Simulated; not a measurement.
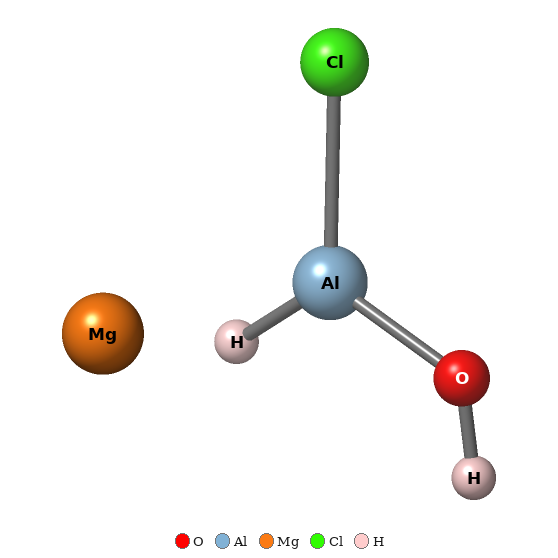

The geometry was computed by an optimisation with PBE0-D4/def2-TZVP. No frequency run is at hand to confirm it as a minimum. Properties computed with RKS PBE0-D4/def2-TZVPP.

Estimate the LUMO energy (Kohn–Sham orbital).

Answer. −1.94 eV.

What is the HOMO energy (Kohn–Sham orbital)?

Answer. −5.98 eV.

Time and hardware: a run of the PBE0-D4/def2-TZVPP calculation behind this (6 atoms in its input) needed 2.7 s on 2 threads of Arm Neoverse V1. The host was shared, so the time is rough. The program was a development build.
